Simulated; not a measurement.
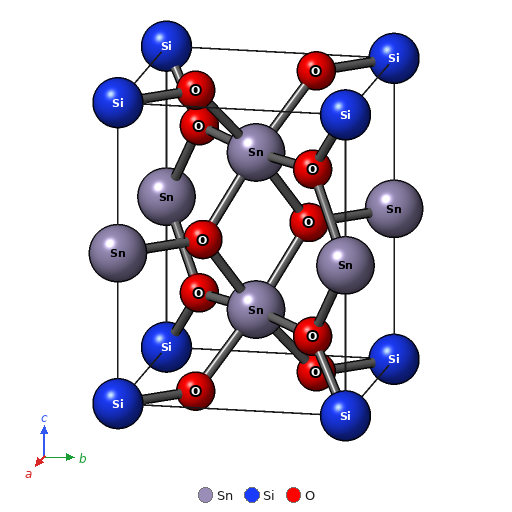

System: SiSn₃O₈, space group Cmmm (No. 65) (cell built by us, not taken from a database). The picture shows the cell.

Starting cell:
```
CELL_PARAMETERS angstrom
3.26465 -3.25713 0.00000
3.26465 3.25713 0.00000
0.00000 0.00000 6.15455
ATOMIC_POSITIONS crystal
Sn 0.50000 0.50000 0.23904
Si 0.00000 0.00000 0.00000
O 0.18366 0.18366 0.22234
O 0.81634 0.81634 0.22234
O 0.71851 0.28149 0.00000
O 0.28149 0.71851 0.00000
Sn 0.50000 0.50000 0.76096
Sn 0.00000 0.00000 0.50000
O 0.18366 0.18366 0.77766
O 0.81634 0.81634 0.77766
O 0.69232 0.30768 0.50000
O 0.30768 0.69232 0.50000
```

Calculation: Born effective charges by linear response at the zone centre, in units of the proton charge, Cartesian axes of the given cell; DFT, r2SCAN, plane waves, PAW. Level: r2SCAN, no spin polarisation.

- periodic directions: 3
- potentials: PAW
- wave cutoff: 500 eV
- k mesh: 4×4×4

What does the calculation give for the mean Born effective charge of each atom? The cases: Sn 1; Si; O 1; O 2; O 3; O 4; Sn 2; Sn 3; O 5; O 6; O 7; O 8.

Si and Sn 3 share the largest size, 4.26 e, and the charges add up to 0.00 e. O 3 and O 4 are equally anisotropic; for O 3: its diagonal components run from −2.86 to −1.31 e.

| atom | mean Born effective charge (e) | Born charge xx (e) | Born charge zz (e) |
| --- | --- | --- | --- |
| Sn 1 | 4.19 | 4.429 | 4.405 |
| Si | 4.26 | 3.545 | 4.448 |
| O 1 | −2.13 | −2.690 | −2.307 |
| O 2 | −2.13 | −2.690 | −2.307 |
| O 3 | −2.07 | −1.307 | −2.043 |
| O 4 | −2.07 | −1.307 | −2.043 |
| Sn 2 | 4.19 | 4.429 | 4.405 |
| Sn 3 | 4.25 | 3.706 | 4.568 |
| O 5 | −2.13 | −2.690 | −2.307 |
| O 6 | −2.13 | −2.690 | −2.307 |
| O 7 | −2.12 | −1.369 | −2.254 |
| O 8 | −2.12 | −1.369 | −2.254 |

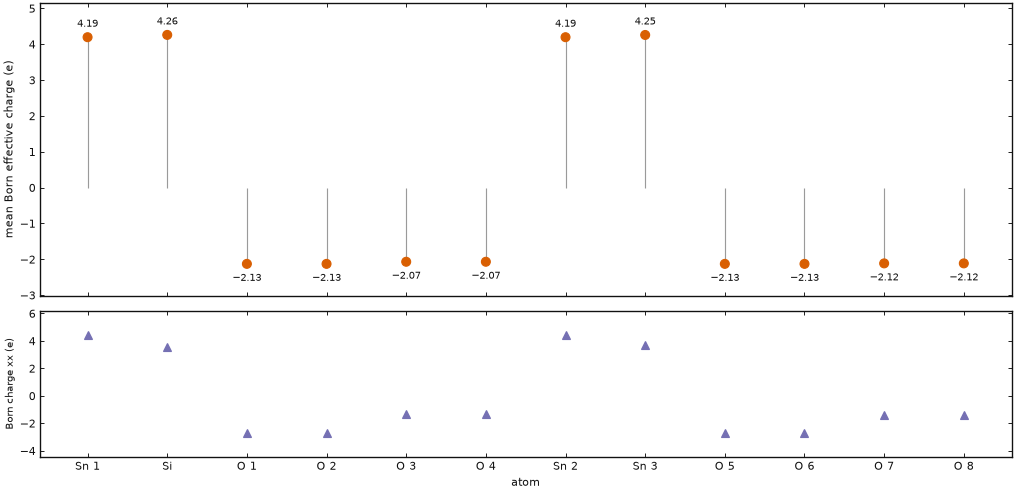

Keep in mind: empty bands loosely converged; reference bands not vouched for.

The run behind this (12 atoms in its input) took 3.4 min of wall time on one NVIDIA H100 GPU, with 2 threads of AMD EPYC 7R13 (Zen 3). The host was shared, and the program was a development build.
